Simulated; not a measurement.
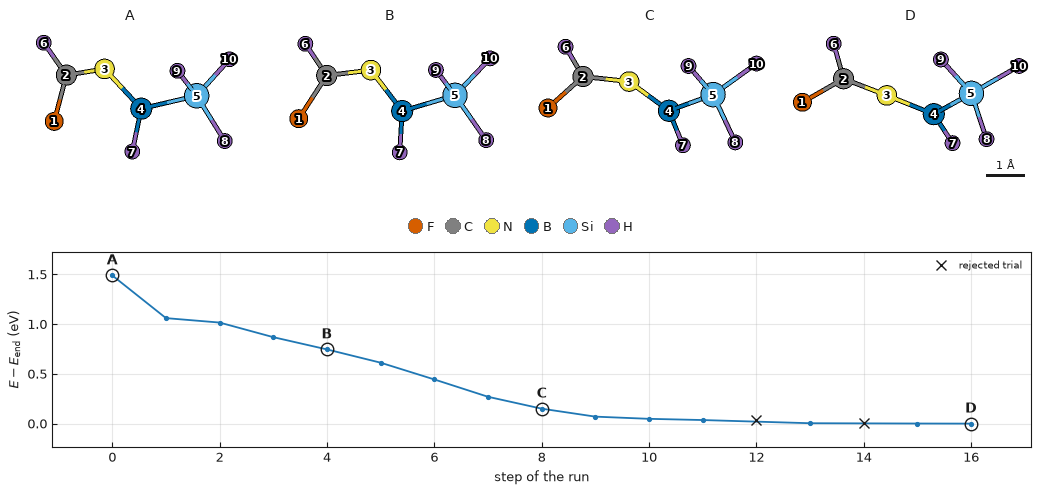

Frames of a relaxation of CH₅BFNSi (coarse preliminary run), marked on the history of the run. The picture is a ball-and-stick view, seen at a tilt.

The start comes from a force field.

These are results of RKS PBE-D4/def2-SVP, not measurements.

Input
```yaml
crystal:
  periodic: [false, false, false]
  atoms:
    - {symbol: F, position_ang: [-2.751500, 0.370200, 0.562200]}
    - {symbol: C, position_ang: [-1.726700, 0.858100, 1.254200]}
    - {symbol: N, position_ang: [-0.551000, 0.596900, 0.875600]}
    - {symbol: B, position_ang: [-0.111100, -0.213200, -0.340900]}
    - {symbol: Si, position_ang: [1.671000, -0.568700, -0.810000]}
    - {symbol: H, position_ang: [-1.889000, 1.470900, 2.145600]}
    - {symbol: H, position_ang: [-1.012500, -0.661700, -1.022600]}
    - {symbol: H, position_ang: [1.770900, -1.356600, -2.023100]}
    - {symbol: H, position_ang: [2.322900, -1.266600, 0.353500]}
    - {symbol: H, position_ang: [2.360100, 0.719600, -0.991400]}
basis:
  gaussian: {orbitals: def2-SVP}
hamiltonian: {xc: pbe, dispersion: d4}
relax: {f_tol: 0.03, max_steps: 200}
```

Run as
```bash
dft run in.yaml --threads 4 --pin off --events-out ev --progress --plain --max-ram 10444MiB
```

Describe the path.

Answer. Over 14 accepted moves (16 points after the start) the energy falls by 1.490 eV. Largest force component: 3.5 eV/Å at the start, 0.016 eV/Å at the end. The line search rejected the trial steps at points 12, 14 of the run, counted from 0. The largest moves after the best rigid fit, 1.49 Å, are those of F1 and H7. By element the largest moves are H 1.49 Å, F 1.49 Å, N 0.77 Å, B 0.67 Å, C 0.29 Å, Si 0.15 Å. Among the contacts that change: N3–B4 1.526 → 1.367 Å, B4–Si5 1.877 → 2.031 Å, Si5–H8 1.450 → 1.509 Å, Si5–H10 1.472 → 1.509 Å. Bond angles that change, for instance: C2–N3–B4 128.1° → 177.0°, F1–C2–H6 121.0° → 111.6°, N3–C2–H6 119.9° → 125.8°. Among other motions, groups turn about B4–Si5 by about 55°. The run took 23 s on 4 threads of Arm Neoverse V1 (shared host). From step 0 to 4: F1 moves most (0.60 Å), energy −0.744 eV. From step 4 to 8: H7 moves most (0.75 Å), energy −0.596 eV. From step 8 to 16: N and H atoms move most (0.38 Å), energy −0.150 eV.

| step | E − E(0), eV | largest force component, eV/Å | note |
| --- | --- | --- | --- |
| 0 | 0.0000 | 3.5059 |  |
| 1 | -0.4290 | 1.3927 |  |
| 2 | -0.4736 | 1.3045 |  |
| 3 | -0.6206 | 1.0720 |  |
| 4 | -0.7438 | 1.6646 |  |
| 5 | -0.8773 | 1.6155 |  |
| 6 | -1.0458 | 0.9254 |  |
| 7 | -1.2200 | 0.6603 |  |
| 8 | -1.3395 | 0.6455 |  |
| 9 | -1.4196 | 0.5447 |  |
| 10 | -1.4416 | 0.5324 |  |
| 11 | -1.4538 | 0.7257 |  |
| 12 | -1.4505 | 0.8695 | rejected |
| 13 | -1.4859 | 0.1648 |  |
| 14 | -1.4856 | 0.1160 | rejected |
| 15 | -1.4888 | 0.0815 |  |
| 16 | -1.4898 | 0.0158 |  |
